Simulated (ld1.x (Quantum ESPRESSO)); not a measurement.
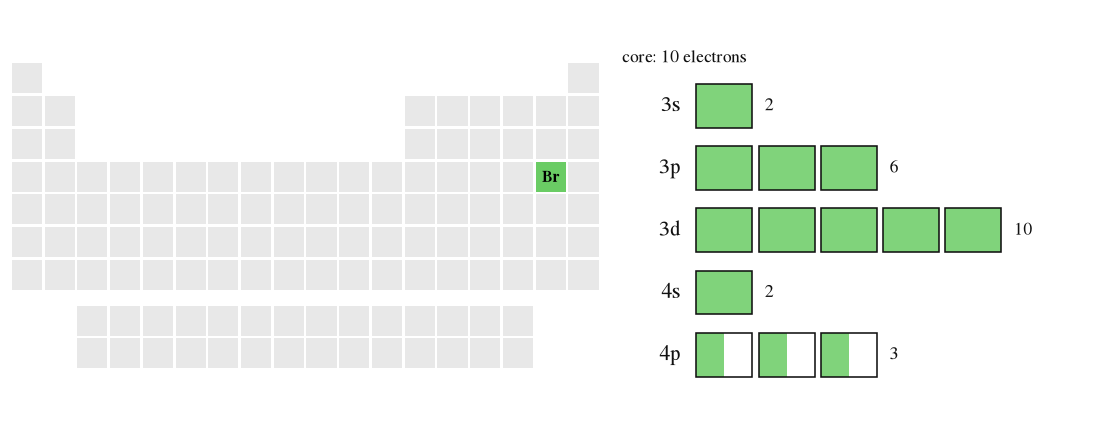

Left, the place of bromine in the periodic table; right, the valence shells of the reference configuration: a box for each of the 2l + 1 orbitals, shaded by the share of the shell that is filled, with the electron count at the right.

Br: pseudopotential generation (part 1 of 2)

System: bromine (Br, Z = 35), core [Ne], reference valence 3s2 3p6 3d10 4s2 4p3 (an ion of charge +2), valence charge 25.
Method: PAW potential, LDA (PZ), fully relativistic, made with ld1.x (Quantum ESPRESSO) 7.5.

## Input file
```
 &input
   title='Br', zed=35., rel=2, dft='PZ', iswitch=3,
   config='[Ar] 3d10 4s2 4p3', rel_dist='average',
   nld=5, rlderiv=1.20, eminld=-21.0, emaxld=5.0, deld=0.1
 /
 &inputp
   pseudotype=3, lpaw=.true., tm=.true., lloc=-1, rcloc=0.42,
   nlcc=.true., new_core_ps=.true., rcore=0.55,
   which_augfun='BESSEL', rmatch_augfun=0.60,
   file_pseudopw='Br.UPF', file_wfcaegen='ae.wfc', file_wfcncgen='nc.wfc', file_beta='beta', file_chi='chi', file_wfcusgen='us.wfc'
 /
6
3S  1  0   2.00   0.00  0.75  0.80  0.0
4S  2  0   2.00   0.00  0.75  0.80  0.0
3P  2  1   6.00   0.00  0.75  0.85  0.0
4P  3  1   3.00   0.00  0.75  0.85  0.0
3D  3  2  10.00   0.00  0.80  1.10  0.0
3D  3  2   0.00  -4.15  0.80  1.10  0.0
 &test
   configts(1)='3s2 3p6 3d10 4s2 4p3'
 /
```

## Input of the test run
```
 &input
   title='Br', zed=35., rel=2, dft='PZ', iswitch=2,
   config='[Ar] 3d10 4s2 4p3', rel_dist='average'
 /
 &test
   file_pseudo='Br.UPF', nconf=8,
   configts(1)='3s2 3p6 3d10 4s2 4p3',
   configts(2)='3s2 3p6 3d10 4s2 4p5',
   configts(3)='3s2 3p6 3d10 4s2 4p4',
   configts(4)='3s2 3p6 3d10 4s2 4p2',
   configts(5)='3s2 3p5 3d10 4s2 4p5',
   configts(6)='3s2 3p6 3d10 4s1 4p5',
   configts(7)='3s2 3p6 3d10 4s2 4p1',
   configts(8)='3s2 3p6 3d9 4s2 4p6'
 /
```

Run as:
```bash
ld1.x < Br.in > Br.out
```

## The program's output
```
     Program LD1 v.7.5
     --------------------------- All-electron run ----------------------------

     Br
     dirac relativistic calculation

     atomic number is 35.00
     dft =PZ   lsd =0 sic =0 latt =0  beta=0.20 tr2=1.0E-14
     Exchange-correlation= PZ
                           (   1   1   0   0   0   0   0)
     mesh =1213 r(mesh) =  98.95369 a.u. xmin = -7.00 dx = 0.01250
     1 Ry =  13.60569312 eV, c = 137.03599908

     n l j   nl                  e(Ry)          e(Ha)          e(eV)
     Spin orbit split results
     1 0 0.5 1S 1( 2.00)      -978.7009      -489.3504    -13315.9039
     2 0 0.5 2S 1( 2.00)      -128.9200       -64.4600     -1754.0464
     2 1 0.5 2P 1( 2.00)      -116.3843       -58.1921     -1583.4886
     2 1 1.5 2P 1( 4.00)      -112.8993       -56.4496     -1536.0730
     3 0 0.5 3S 1( 2.00)       -19.2004        -9.6002      -261.2350
     3 1 0.5 3P 1( 2.00)       -14.8396        -7.4198      -201.9037
     3 1 1.5 3P 1( 4.00)       -14.3361        -7.1681      -195.0528
     3 2 1.5 3D 1( 4.00)        -6.7396        -3.3698       -91.6972
     3 2 2.5 3D 1( 6.00)        -6.6595        -3.3297       -90.6067
     4 0 0.5 4S 1( 2.00)        -3.0913        -1.5456       -42.0590
     4 1 0.5 4P 1( 1.00)        -2.1224        -1.0612       -28.8771
     4 1 1.5 4P 1( 2.00)        -2.0736        -1.0368       -28.2122
     Averaged results
     1 0     1S 1( 2.00)      -978.7009      -489.3504    -13315.9039
     2 0     2S 1( 2.00)      -128.9200       -64.4600     -1754.0464
     2 1     2P 1( 6.00)      -114.0609       -57.0305     -1551.8782
     3 0     3S 1( 2.00)       -19.2004        -9.6002      -261.2350
     3 1     3P 1( 6.00)       -14.5040        -7.2520      -197.3364
     3 2     3D 1(10.00)        -6.6915        -3.3458       -91.0429
     4 0     4S 1( 2.00)        -3.0913        -1.5456       -42.0590
     4 1     4P 1( 3.00)        -2.0898        -1.0449       -28.4338

     final scf error:  7.6E-15 reached in  24 iterations

     Etot =   -5203.961981 Ry,   -2601.980991 Ha,  -70803.509741 eV

     Ekin =    5334.644256 Ry,    2667.322128 Ha,   72581.532668 eV
     Encl =  -12519.214008 Ry,   -6259.607004 Ha, -170332.583929 eV
     Eh   =    2156.857558 Ry,    1078.428779 Ha,   29345.542038 eV
     Exc  =    -176.249787 Ry,     -88.124894 Ha,   -2398.000517 eV

     normalization and overlap integrals

     s(1S/1S) =  1.000000  <r> =   0.0428  <r2> =    0.0025  r(max) =   0.0279
     s(2S/2S) =  1.000000  <r> =   0.1896  <r2> =    0.0424  r(max) =   0.1604
     s(2P/2P) =  1.000000  <r> =   0.1629  <r2> =    0.0326  r(max) =   0.1249
     s(2P/2P) =  1.000000  <r> =   0.1668  <r2> =    0.0340  r(max) =   0.1280
     s(3S/3S) =  1.000000  <r> =   0.5523  <r2> =    0.3511  r(max) =   0.4817
     s(3P/3P) =  1.000000  <r> =   0.5574  <r2> =    0.3644  r(max) =   0.4758
     s(3P/3P) =  1.000000  <r> =   0.5680  <r2> =    0.3782  r(max) =   0.4817
     s(3D/3D) =  1.000000  <r> =   0.5868  <r2> =    0.4269  r(max) =   0.4305
     s(3D/3D) =  1.000000  <r> =   0.5909  <r2> =    0.4328  r(max) =   0.4305
     s(4S/4S) =  1.000000  <r> =   1.5869  <r2> =    2.8618  r(max) =   1.3766
     s(4P/4P) =  1.000000  <r> =   1.8283  <r2> =    3.8333  r(max) =   1.5599
     s(4P/4P) =  1.000000  <r> =   1.8593  <r2> =    3.9626  r(max) =   1.5796

     ------------------------ End of All-electron run ------------------------

     --------------------- Generating PAW atomic setup --------------------

      Generating local potential from pseudized AE potential:
      Matching radius rcloc =   0.4200

      Local pseudo, rcloc= 0.425 Estimated cut-off energy=   132.28 Ry

      Computing core charge for nlcc:

       r > 0.55 : true rho core
      Core charge pseudized with two Bessel functions
      Integrated core pseudo-charge :   0.50

     Fully relativistic calculation: |psi|^2

     Wfc 3S LC norm =  0.99923456 SC norm =  0.00076494 missing  0.00000050
     Speed at rcutus      1.737 a.u.,  v/c =  0.012678,  (v/c)^2 = -0.00016072

     Wfc 4S LC norm =  0.99987152 SC norm =  0.00011598 missing  0.00001251
     Speed at rcutus      1.049 a.u.,  v/c =  0.007656,  (v/c)^2 =  0.00005861

     Wfc 3P LC norm =  0.99928437 SC norm =  0.00071528 missing  0.00000035
     Speed at rcutus      0.961 a.u.,  v/c =  0.007013,  (v/c)^2 = -0.00004918

     Wfc 3P LC norm =  0.99930486 SC norm =  0.00069394 missing  0.00000120
     Speed at rcutus      0.824 a.u.,  v/c =  0.006012,  (v/c)^2 = -0.00003615

     Wfc 4P LC norm =  0.99990214 SC norm =  0.00009543 missing  0.00000243
     Speed at rcutus      1.004 a.u.,  v/c =  0.007328,  (v/c)^2 =  0.00005370

     Wfc 4P LC norm =  0.99990491 SC norm =  0.00007471 missing  0.00002037
     Speed at rcutus      0.911 a.u.,  v/c =  0.006647,  (v/c)^2 =  0.00004419

     Wfc 3D LC norm =  0.99942474 SC norm =  0.00057505 missing  0.00000021
     Speed at rcutus      0.626 a.u.,  v/c =  0.004565,  (v/c)^2 =  0.00002084

     Wfc 3D LC norm =  0.99943055 SC norm =  0.00056540 missing  0.00000405
     Speed at rcutus      0.648 a.u.,  v/c =  0.004731,  (v/c)^2 =  0.00002238
      Wfc-us  3S rcutus= 0.794  Estimated cut-off energy=    83.13 Ry
      Wfc-us  4S rcutus= 0.794  Estimated cut-off energy=   162.46 Ry
      Wfc-us  3P rcutus= 0.856  Estimated cut-off energy=   114.19 Ry
      Wfc-us  3P rcutus= 0.856  Estimated cut-off energy=   113.82 Ry
      Wfc-us  4P rcutus= 0.856  Estimated cut-off energy=   211.81 Ry
      Wfc-us  4P rcutus= 0.856  Estimated cut-off energy=   209.67 Ry
      Wfc-us  3D rcutus= 1.099  Estimated cut-off energy=    99.47 Ry
      Wfc-us  3D rcutus= 1.099  Estimated cut-off energy=    99.40 Ry
      Wfc-us  3D rcutus= 1.099  Estimated cut-off energy=   167.45 Ry
      Wfc-us  3D rcutus= 1.099  Estimated cut-off energy=   166.27 Ry

     Required augmentation: BESSEL   radius:    0.600000
     Suggested rho cutoff for augmentation: 272.79 Ry

     Estimated PAW energy = -938.327790 Ryd

     The PAW screened D coefficients
    59.71895    25.26131     0.00000     0.00000     0.00000     0.00000
     0.00000     0.00000     0.00000     0.00000
    25.26131    10.67745     0.00000     0.00000     0.00000     0.00000
     0.00000     0.00000     0.00000     0.00000
     0.00000     0.00000     4.51695     0.00000     6.20877     0.00000
     0.00000     0.00000     0.00000     0.00000
     0.00000     0.00000     0.00000     5.31448     0.00000     5.80884
     0.00000     0.00000     0.00000     0.00000
     0.00000     0.00000     6.20877     0.00000     3.47564     0.00000
     0.00000     0.00000     0.00000     0.00000
     0.00000     0.00000     0.00000     5.80884     0.00000     3.08657
     0.00000     0.00000     0.00000     0.00000
     0.00000     0.00000     0.00000     0.00000     0.00000     0.00000
    -5.86036     0.00000    -2.16739     0.00000
     0.00000     0.00000     0.00000     0.00000     0.00000     0.00000
     0.00000    -5.76291     0.00000    -2.19978
     0.00000     0.00000     0.00000     0.00000     0.00000     0.00000
    -2.16739     0.00000    -1.70967     0.00000
     0.00000     0.00000     0.00000     0.00000     0.00000     0.00000
     0.00000    -2.19978     0.00000    -1.61471

     The PAW descreened D coefficients (US)
    14.20893     5.47727     0.00000     0.00000     0.00000     0.00000
     0.00000     0.00000     0.00000     0.00000
     5.47727     1.97714     0.00000     0.00000     0.00000     0.00000
     0.00000     0.00000     0.00000     0.00000
     0.00000     0.00000    18.92944     0.00000    -1.19983     0.00000
     0.00000     0.00000     0.00000     0.00000
     0.00000     0.00000     0.00000    17.30264     0.00000    -0.68625
     0.00000     0.00000     0.00000     0.00000
     0.00000     0.00000    -1.19983     0.00000    -4.34038     0.00000
     0.00000     0.00000     0.00000     0.00000
     0.00000     0.00000     0.00000    -0.68625     0.00000    -3.43615
     0.00000     0.00000     0.00000     0.00000
     0.00000     0.00000     0.00000     0.00000     0.00000     0.00000
    58.99941     0.00000    22.10506     0.00000
     0.00000     0.00000     0.00000     0.00000     0.00000     0.00000
     0.00000    58.48708     0.00000    23.00107
     0.00000     0.00000     0.00000     0.00000     0.00000     0.00000
    22.10506     0.00000     0.00468     0.00000
     0.00000     0.00000     0.00000     0.00000     0.00000     0.00000
     0.00000    23.00107     0.00000     2.38333

     ------------------- End of pseudopotential generation -------------------

     --------------------------- All-electron run ----------------------------

     Br
     dirac relativistic calculation

     atomic number is 35.00
     dft = SLA  PZ   NOGX NOGC   lsd =0 sic =0 latt =0  beta=0.20 tr2=1.0E-14
     Exchange-correlation=  SLA  PZ   NOGX NOGC
                           (   1   1   0   0   0   0   0)
     mesh =1213 r(mesh) =  98.95369 a.u. xmin = -7.00 dx = 0.01250
     1 Ry =  13.60569312 eV, c = 137.03599908

     n l j   nl                  e(Ry)          e(Ha)          e(eV)
     Spin orbit split results
     1 0 0.5 1S 1( 2.00)      -978.7009      -489.3504    -13315.9039
     2 0 0.5 2S 1( 2.00)      -128.9200       -64.4600     -1754.0464
     2 1 0.5 2P 1( 2.00)      -116.3843       -58.1921     -1583.4886
     2 1 1.5 2P 1( 4.00)      -112.8993       -56.4496     -1536.0730
     3 0 0.5 3S 1( 2.00)       -19.2004        -9.6002      -261.2350
     3 1 0.5 3P 1( 2.00)       -14.8396        -7.4198      -201.9037
     3 1 1.5 3P 1( 4.00)       -14.3361        -7.1681      -195.0528
     3 2 1.5 3D 1( 4.00)        -6.7396        -3.3698       -91.6972
     3 2 2.5 3D 1( 6.00)        -6.6595        -3.3297       -90.6067
     4 0 0.5 4S 1( 2.00)        -3.0913        -1.5456       -42.0590
     4 1 0.5 4P 1( 1.00)        -2.1224        -1.0612       -28.8771
     4 1 1.5 4P 1( 2.00)        -2.0736        -1.0368       -28.2122
     Averaged results
     1 0     1S 1( 2.00)      -978.7009      -489.3504    -13315.9039
     2 0     2S 1( 2.00)      -128.9200       -64.4600     -1754.0464
     2 1     2P 1( 6.00)      -114.0609       -57.0305     -1551.8782
     3 0     3S 1( 2.00)       -19.2004        -9.6002      -261.2350
     3 1     3P 1( 6.00)       -14.5040        -7.2520      -197.3364
     3 2     3D 1(10.00)        -6.6915        -3.3458       -91.0429
     4 0     4S 1( 2.00)        -3.0913        -1.5456       -42.0590
     4 1     4P 1( 3.00)        -2.0898        -1.0449       -28.4338

     final scf error:  7.6E-15 reached in  24 iterations

     Etot =   -5203.961981 Ry,   -2601.980991 Ha,  -70803.509741 eV

     Ekin =    5334.644256 Ry,    2667.322128 Ha,   72581.532668 eV
     Encl =  -12519.214008 Ry,   -6259.607004 Ha, -170332.583929 eV
     Eh   =    2156.857558 Ry,    1078.428779 Ha,   29345.542038 eV
     Exc  =    -176.249787 Ry,     -88.124894 Ha,   -2398.000517 eV

     normalization and overlap integrals

     s(1S/1S) =  1.000000  <r> =   0.0428  <r2> =    0.0025  r(max) =   0.0279
     s(2S/2S) =  1.000000  <r> =   0.1896  <r2> =    0.0424  r(max) =   0.1604
     s(2P/2P) =  1.000000  <r> =   0.1629  <r2> =    0.0326  r(max) =   0.1249
     s(2P/2P) =  1.000000  <r> =   0.1668  <r2> =    0.0340  r(max) =   0.1280
     s(3S/3S) =  1.000000  <r> =   0.5523  <r2> =    0.3511  r(max) =   0.4817
     s(3P/3P) =  1.000000  <r> =   0.5574  <r2> =    0.3644  r(max) =   0.4758
     s(3P/3P) =  1.000000  <r> =   0.5680  <r2> =    0.3782  r(max) =   0.4817
     s(3D/3D) =  1.000000  <r> =   0.5868  <r2> =    0.4269  r(max) =   0.4305
     s(3D/3D) =  1.000000  <r> =   0.5909  <r2> =    0.4328  r(max) =   0.4305
     s(4S/4S) =  1.000000  <r> =   1.5869  <r2> =    2.8618  r(max) =   1.3766
     s(4P/4P) =  1.000000  <r> =   1.8283  <r2> =    3.8333  r(max) =   1.5599
     s(4P/4P) =  1.000000  <r> =   1.8593  <r2> =    3.9626  r(max) =   1.5796

     ------------------------ End of All-electron run ------------------------

     Computing logarithmic derivative in   1.20734
     Computing logarithmic derivative in   1.20734
     Computing the partial wave expansion
     R is outside the sphere for l=    0 j= 0.50
     R is outside the sphere for l=    0 j= 0.50
     R is outside the sphere for l=    1 j= 0.50
     R is outside the sphere for l=    1 j= 0.50
     R is outside the sphere for l=    1 j= 1.50
     R is outside the sphere for l=    1 j= 1.50
     R is outside the sphere for l=    2 j= 1.50
     R is outside the sphere for l=    2 j= 1.50
     R is outside the sphere for l=    2 j= 2.50
     R is outside the sphere for l=    2 j= 2.50

     ---------------------- Testing the pseudopotential ----------------------

     Br
     dirac relativistic calculation

     atomic number is 35.00   valence charge is 25.00
     dft = SLA  PZ   NOGX NOGC   lsd =0 sic =0 latt =0  beta=0.20 tr2=1.0E-14
     mesh =1213 r(mesh) =  98.95369 xmin = -7.00 dx = 0.01250

     n l  j  nl             e AE (Ry)       e PS (Ry)    De AE-PS (Ry)
     1 0 0.5 3S   1( 2.00)      -19.20042      -19.20055        0.00013
     2 1 0.5 3P   1( 2.00)      -14.83965      -14.83973        0.00009
     2 1 1.5 3P   1( 4.00)      -14.33612      -14.33623        0.00012
     3 2 1.5 3D   1( 4.00)       -6.73962       -6.73965        0.00003
     3 2 2.5 3D   1( 6.00)       -6.65947       -6.65951        0.00004
     2 0 0.5 4S   1( 2.00)       -3.09128       -3.09125       -0.00003
     3 1 0.5 4P   1( 1.00)       -2.12243       -2.12232       -0.00011
     3 1 1.5 4P   1( 2.00)       -2.07356       -2.07356        0.00000

     eps = 8.7E-15  iter = 11

     Etot =   -5203.961981 Ry,   -2601.980991 Ha,  -70803.509741 eV
     Etotps =  -938.327041 Ry,    -469.163520 Ha,  -12766.589766 eV

     Ekin =     911.738894 Ry,     455.869447 Ha,   12404.839602 eV
     Encl =   -2317.930320 Ry,   -1158.965160 Ha,  -31537.048618 eV
     Ehrt =     644.114087 Ry,     322.057043 Ha,    8763.618603 eV
     Ecxc =    -176.249702 Ry,     -88.124851 Ha,   -2397.999353 eV
     (Ecc =      -0.945594 Ry,      -0.472797 Ha,     -12.865458 eV)

     ---------------------- End of pseudopotential test ----------------------
```

## Output of the test run (extracts)
```
     ---------------------- Testing the pseudopotential ----------------------

     Br
     dirac relativistic calculation

     atomic number is 35.00   valence charge is 25.00
     dft =SLA  PZ   NOGX NOGC   lsd =0 sic =0 latt =0  beta=0.20 tr2=1.0E-14
     mesh =1213 r(mesh) =  98.95369 xmin = -7.00 dx = 0.01250

     n l  j  nl             e AE (Ry)       e PS (Ry)    De AE-PS (Ry)
     1 0 0.5 3S   1( 2.00)      -19.20042      -19.20055        0.00013
     2 1 0.5 3P   1( 2.00)      -14.83965      -14.83973        0.00009
     2 1 1.5 3P   1( 4.00)      -14.33612      -14.33623        0.00012
     3 2 1.5 3D   1( 4.00)       -6.73962       -6.73965        0.00003
     3 2 2.5 3D   1( 6.00)       -6.65947       -6.65951        0.00004
     2 0 0.5 4S   1( 2.00)       -3.09128       -3.09125       -0.00003
     3 1 0.5 4P   1( 1.00)       -2.12243       -2.12232       -0.00011
     3 1 1.5 4P   1( 2.00)       -2.07356       -2.07356        0.00000

     eps = 8.6E-15  iter = 11

     Etot =   -5203.961981 Ry,   -2601.980991 Ha,  -70803.509741 eV
     Etotps =  -938.327041 Ry,    -469.163520 Ha,  -12766.589765 eV

     Ekin =     911.738894 Ry,     455.869447 Ha,   12404.839604 eV
     Encl =   -2317.930320 Ry,   -1158.965160 Ha,  -31537.048618 eV
     Ehrt =     644.114087 Ry,     322.057043 Ha,    8763.618603 eV
     Ecxc =    -176.249702 Ry,     -88.124851 Ha,   -2397.999353 eV
     (Ecc =      -0.945594 Ry,      -0.472797 Ha,     -12.865458 eV)

     ---------------------- End of pseudopotential test ----------------------

     ---------------------- Testing the pseudopotential ----------------------

     Br
     dirac relativistic calculation

     atomic number is 35.00   valence charge is 25.00
     dft =SLA  PZ   NOGX NOGC   lsd =0 sic =0 latt =0  beta=0.20 tr2=1.0E-14
     mesh =1213 r(mesh) =  98.95369 xmin = -7.00 dx = 0.01250

     n l  j  nl             e AE (Ry)       e PS (Ry)    De AE-PS (Ry)
     1 0 0.5 3S   1( 2.00)      -17.42646      -17.42722        0.00076
     2 1 0.5 3P   1( 2.00)      -13.06606      -13.06664        0.00058
     2 1 1.5 3P   1( 4.00)      -12.56301      -12.56363        0.00063
     3 2 1.5 3D   1( 4.00)       -4.97000       -4.96947       -0.00054
     3 2 2.5 3D   1( 6.00)       -4.89011       -4.88957       -0.00053
     2 0 0.5 4S   1( 2.00)       -1.49313       -1.49311       -0.00002
     3 1 0.5 4P   1( 1.67)       -0.61382       -0.61380       -0.00002
     3 1 1.5 4P   1( 3.33)       -0.57636       -0.57642        0.00007

     eps = 4.1E-15  iter = 21

     Etot =   -5206.583271 Ry,   -2603.291635 Ha,  -70839.174199 eV
     Etotps =  -940.948367 Ry,    -470.474184 Ha,  -12802.254727 eV
     dEtot_ae =      -2.621289 Ry
     dEtot_ps =      -2.621326 Ry,   Delta E=       0.000037 Ry

     Ekin =     914.230900 Ry,     457.115450 Ha,   12438.745076 eV
     Encl =   -2363.066448 Ry,   -1181.533224 Ha,  -32151.156927 eV
     Ehrt =     685.578671 Ry,     342.789335 Ha,    9327.773003 eV
     Ecxc =    -177.691490 Ry,     -88.845745 Ha,   -2417.615879 eV
     (Ecc =      -0.945594 Ry,      -0.472797 Ha,     -12.865458 eV)

     ---------------------- End of pseudopotential test ----------------------

     ---------------------- Testing the pseudopotential ----------------------

     Br
     dirac relativistic calculation

     atomic number is 35.00   valence charge is 25.00
     dft =SLA  PZ   NOGX NOGC   lsd =0 sic =0 latt =0  beta=0.20 tr2=1.0E-14
     mesh =1213 r(mesh) =  98.95369 xmin = -7.00 dx = 0.01250

     n l  j  nl             e AE (Ry)       e PS (Ry)    De AE-PS (Ry)
     1 0 0.5 3S   1( 2.00)      -18.25115      -18.25167        0.00052
     2 1 0.5 3P   1( 2.00)      -13.89063      -13.89102        0.00039
     2 1 1.5 3P   1( 4.00)      -13.38742      -13.38785        0.00043
     3 2 1.5 3D   1( 4.00)       -5.79318       -5.79284       -0.00034
     3 2 2.5 3D   1( 6.00)       -5.71320       -5.71286       -0.00033
     2 0 0.5 4S   1( 2.00)       -2.24787       -2.24786       -0.00001
     3 1 0.5 4P   1( 1.33)       -1.32509       -1.32505       -0.00004
     3 1 1.5 4P   1( 2.67)       -1.28208       -1.28214        0.00006

     eps = 8.8E-15  iter = 22

     Etot =   -5205.648786 Ry,   -2602.824393 Ha,  -70826.459891 eV
     Etotps =  -940.013853 Ry,    -470.006927 Ha,  -12789.540022 eV
     dEtot_ae =      -1.686805 Ry
     dEtot_ps =      -1.686813 Ry,   Delta E=       0.000008 Ry

     Ekin =     913.356752 Ry,     456.678376 Ha,   12426.851676 eV
     Encl =   -2342.209570 Ry,   -1171.104785 Ha,  -31867.384644 eV
     Ehrt =     665.862202 Ry,     332.931101 Ha,    9059.516778 eV
     Ecxc =    -177.023237 Ry,     -88.511618 Ha,   -2408.523832 eV
     (Ecc =      -0.945594 Ry,      -0.472797 Ha,     -12.865458 eV)

     ---------------------- End of pseudopotential test ----------------------
```

(Continued in part 2.) Outcome of the run: generated.

The calculation behind this needed 2 s of wall time on one thread (processor not recorded).
